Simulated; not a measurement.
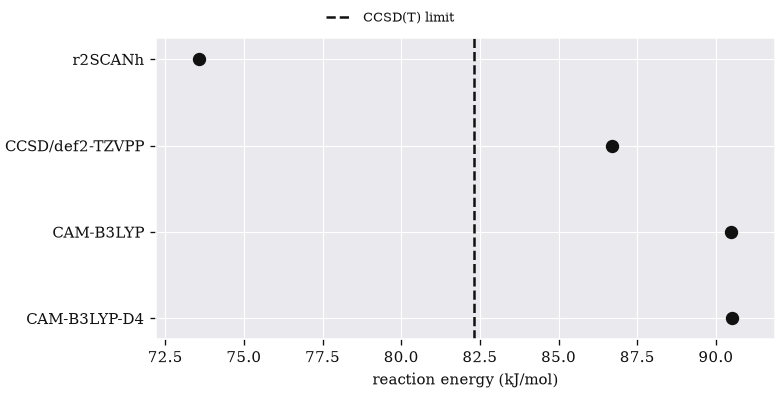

Electronic reaction energy of C₂H₉BOSi (B[SiH2]OCC) + SiH₄O (O[SiH3]) → BSi₂H₇O (B[SiH2][SiH2]O) + C₂H₆O (CCO) (SMILES in brackets) at several levels (functionals in def2-TZVPP unless a basis is named), isolated molecules at PBE0-D4 triple-zeta geometries, minima by their frequencies, no zero-point or thermal terms. The line is frozen-core CCSD(T) at the basis limit (MP2 extrapolated from triple and quadruple zeta, plus CCSD(T) less MP2 in a smaller set). No dispersion term is added to r2SCANh and CAM-B3LYP. The distance of CCSD/def2-TZVPP to the limit includes basis error.

> Which level comes closest to the line (CCSD(T) limit), and which misses most?

Closest CCSD/def2-TZVPP (86.7 kJ/mol), against 82.3 kJ/mol; farthest r2SCANh (73.6 kJ/mol).

> What range do the values span, the line included?

From 73.6 kJ/mol (r2SCANh) to 90.5 kJ/mol (CAM-B3LYP-D4).

Known limits of this run: one conformer of each flexible molecule.
